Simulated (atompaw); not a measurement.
## Pseudopotential generation for Hg

System: mercury (Hg, Z = 80), core [Kr] 4d10 4f14, reference valence 5s2 5p6 5d10 6s0 6p0 (an ion of charge +2), valence charge 20.
Method: PAW (atompaw) potential, PBE, scalar-relativistic, made with atompaw 4.2.0.5.

### The input
```
Hg 80
GGA-PBE scalarrelativistic loggrid 2001 logderivrange -12 5 426
6 6 5 4 0 0
6 0 0
6 1 0
0 0 0
c
c
c
c
v
v
c
c
c
v
v
c
c
v
c
3
2.15 1.86 1.60 2.15
n
n
y
1.45
n
y
0.35
y
0.8
n
custom rrkj gramschmidtortho sinc
bessel
1.65
2.15
1.45
2.15
2.15
1.75
2.15
2.15
```

The lines that ask for output files, and the closing END, are left off the end of the input.

Hardware: 1 CPU thread, shared host.

Command:
```bash
atompaw < Hg.input > Hg.log
```

### Output
```
 Completed calculations for Hg (AE)

 Exchange-correlation type: GGA, Perdew-Burke-Ernzerhof

 Radial integration grid is logarithmic
 r0 =   8.5902065E-05 h =   6.8721652E-03   n =      2001 rmax =   8.0000000E+01

 Scalar relativistic calculation

 AEatom converged in  38 iterations
   nz     =  80.00
   delta  =       3.857520660476E-16

 All Electron Orbital energies:
  n  l      occupancy      energy
  1  0      2.0000000E+00 -6.1156384E+03
  2  0      2.0000000E+00 -1.0850217E+03
  3  0      2.0000000E+00 -2.5855263E+02
  4  0      2.0000000E+00 -5.7948711E+01
  5  0      2.0000000E+00 -1.0098701E+01
  6  0      0.0000000E+00 -1.7168184E+00
  2  1      6.0000000E+00 -9.3564905E+02
  3  1      6.0000000E+00 -2.1540598E+02
  4  1      6.0000000E+00 -4.3806373E+01
  5  1      6.0000000E+00 -6.3051262E+00
  6  1      0.0000000E+00 -1.0918593E+00
  3  2      1.0000000E+01 -1.7006550E+02
  4  2      1.0000000E+01 -2.7041073E+01
  5  2      1.0000000E+01 -2.1154238E+00
  4  3      1.4000000E+01 -8.4564715E+00

 Total energy
   Total                    :   -39243.24279918472894

 ---
 Completed calculations for Hg (SC)

 Exchange-correlation type: GGA, Perdew-Burke-Ernzerhof

 Radial integration grid is logarithmic
 r0 =   8.5902065E-05 h =   6.8721652E-03   n =      2001 rmax =   8.0000000E+01

 Scalar relativistic calculation

 SCatom converged in   2 iterations
   nz     =  80.00
   delta  =       1.152948617405E-17

 Valence Electron Orbital energies:
  n  l      occupancy      energy
   5  0      2.0000000E+00 -1.0098701E+01
   6  0      0.0000000E+00 -1.7168184E+00
   5  1      6.0000000E+00 -6.3051262E+00
   6  1      0.0000000E+00 -1.0918593E+00
   5  2      1.0000000E+01 -2.1154238E+00

 Total energy
   Total                    :   -39243.24279918585671
   Valence                  :    -1009.12407276668159

 PAW parameters:
       lmax =            3
         rc =    2.1537896756606765
        irc =         1475
   rc_shape =    1.8643403097358611
    rc_vloc =    1.6027359127762846
    rc_core =    2.1537896756606765
   Vloc: truncated form - Vps(r)=A.sin(qr)/r for r<rc
   Projector type: RRKJ pseudization + Gram-Schmidt ortho.
   Sinc^2 compensation charge shape zeroed at   1.8643E+00

 Number of basis functions     8
 No.   n  nodes  l      Energy         Cp coeff         Occ
  1    5    4    0   -0.1009870E+02  0.1000000E+01  0.2000000E+01
  2    6    5    0   -0.1716818E+01  0.4647321E+00  0.0000000E+00
  3    5    3    1   -0.6305126E+01  0.1000000E+01  0.6000000E+01
  4    6    4    1   -0.1091859E+01  0.8288474E+00  0.0000000E+00
  5    5    2    2   -0.2115424E+01  0.1000000E+01  0.1000000E+02
  6  999    3    2    0.1450000E+01  0.8192152E+00  0.0000000E+00
  7  999    1    3    0.3500000E+00  0.1000000E+01  0.0000000E+00
  8  999    2    3    0.8000000E+00 -0.6764851E-02  0.0000000E+00

 Eigenvalues of overlap operator (in the basis of projectors):
    1        3.14416393E-01
    2        3.32631551E-01
    3        4.35203755E-01
    4        1.14151939E+00
    5        3.83020277E+00
    6        6.45338395E+00
    7        1.48734533E+01
    8        6.77303770E+01

 Orbital leakage outside PAW augmentation regions
   orb  is_core?  %out_of_sphere
   1 0    T           0.00
   2 0    T           0.00
   3 0    T           0.00
   4 0    T           0.00
   5 0    F           0.11
   6 0    F          57.99
   2 1    T           0.00
   3 1    T           0.00
   4 1    T           0.00
   5 1    F           0.74
   6 1    F          82.11
   3 2    T          -0.00
   4 2    T           0.00
   5 2    F          11.25
   4 3    T           0.00

 Summary of PAW energies
   Total valence energy     :  -1009.12702682060421
   Smooth energy            :     97.93861137505634
   One center               :  -1107.06563819566054
   Smooth kinetic           :     78.35688936692716
   Vloc energy              :     22.11610359713232
   Smooth exch-corr         :    -23.77007294713978
   One-center xc            :   -715.86110227579536
```

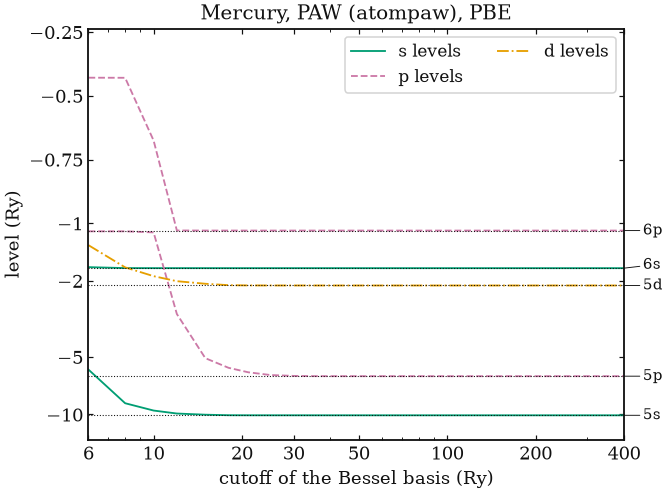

Fig. 1: The pseudo-atom Hamiltonian at the reference potential is diagonalised in spherical Bessel functions (20 bohr box) up to the cutoff. Curves: the lowest levels of each channel that holds a bound state. Dotted lines: the all-electron valence levels.

- Ghost states: no ghost state below the valence levels in the s, p, d, f channels. The curves of the valence states settle on the dotted lines.
- All-electron valence levels: 5s: -10.1 Ry; 6s: -1.72 Ry; 5p: -6.3 Ry; 6p: -1.09 Ry; 5d: -2.12 Ry.

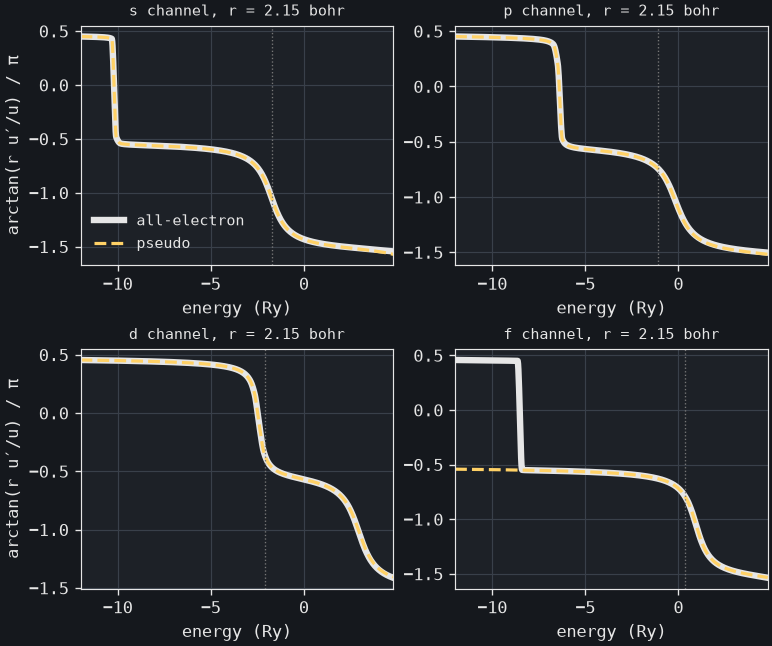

Fig. 2: Unwrapped phase arctan(r u′/u) in units of π against energy, all-electron (solid) and pseudo (dashed); the pseudo phase is matched to the all-electron one at the reference energy. Here u = r R(r). A near-vertical step is a level narrower than the spacing of the points behind the curves. The dotted line marks the reference energy of the channel.

- Ghost states: Going away from the reference energies, the phases part by more than π/2 in: f at about -8.5 Ry (below its reference energy, pseudo phase lower, at the 4f core level, which only the all-electron atom has). Such a step is either a state that only one of the two atoms has or an ordinary level shifted in energy. The separate test gives: no ghost state below the valence levels in the s, p, d, f channels.
- Range over which the phases agree within 0.05 rad: s: up to about 4.1 Ry; p: up to about 4.9 Ry; d: over the whole range drawn; f: from about -8.4 Ry upwards.

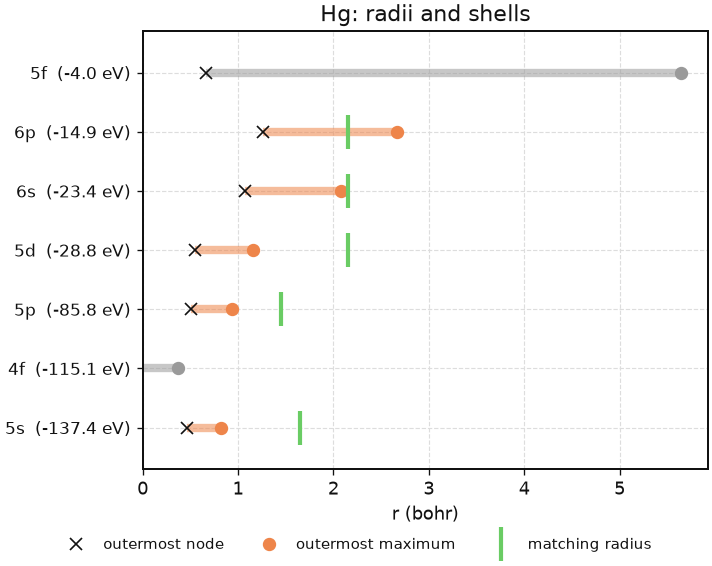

Fig. 3: Outer shells of the all-electron reference atom: each bar runs from the outermost node (or the nucleus) to the outermost maximum of u(r); the tick is the radius chosen for the pseudo-wave. Shells without a tick have no pseudo-wave of their own. Levels, nodes and maxima are from ld1.x, scalar-relativistic.

- Radii against the shells: 5s: 1.65 bohr, outside the maximum; 5p: 1.45 bohr, outside the maximum; 5d: 2.15 bohr, outside the maximum; 6s: 2.15 bohr, outside the maximum; 6p: 2.15 bohr, between node and maximum.

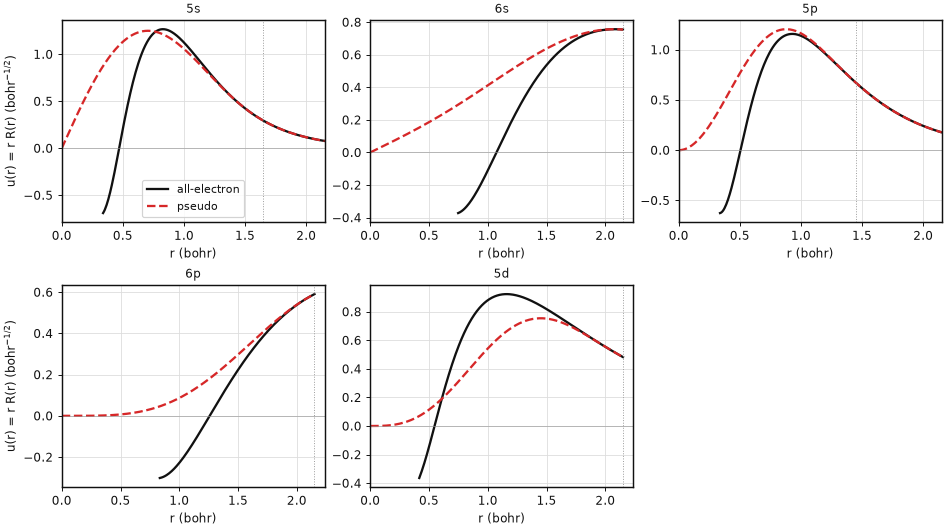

Fig. 4: Pseudo-waves (dashed) against the all-electron radial functions (solid). Dotted lines mark the matching radii. The innermost oscillations of some all-electron curves aren't drawn. Pseudo-waves: 5s has no node; 6s has no node; 5p has no node; 6p has no node; 5d has no node. 6s and 6p have no node although a lower shell of the same l is in the valence; a PAW or ultrasoft set allows that, since orthogonality runs through the overlap operator.

### Results in brief

- outcome: generated
- cutoffs needed: 40 Ry and 80 Ry (the cutoffs, on a coarse ladder, from which the occupation-weighted sum of valence levels, in a spherical-Bessel basis at the reference potential, stays within 10 and 1 mRy of its value at 400 Ry); ghost states and empty shells don't enter this sum
- ghost test: no ghost state below the valence levels in the s, p, d, f channels (spherical-Bessel basis up to 400 Ry, 20 bohr box)
- lowest eigenvalue of the overlap operator S in a Bessel basis (separate test): 0.14 (d channel)
- overlap eigenvalues printed by atompaw (projector basis): 0.314, 0.333, 0.435, 1.14, 3.83, 6.45, 14.9, 67.7
- share of each valence orbital outside the PAW sphere: 5s 0 %, 6s 58 %, 5p 1 %, 6p 82 %, 5d 11 %
- range over which the phases arctan(r u′/u) at the test radius agree within 0.05 rad (a looser test near the poles than one of phase shifts): s: up to about 4.1 Ry; p: up to about 4.9 Ry; d: over the whole range computed; f: from about -8.4 Ry upwards
- valence energy, all-electron and PAW: −1009.1241 and −1009.1270 Ry
- wall time: 27 s
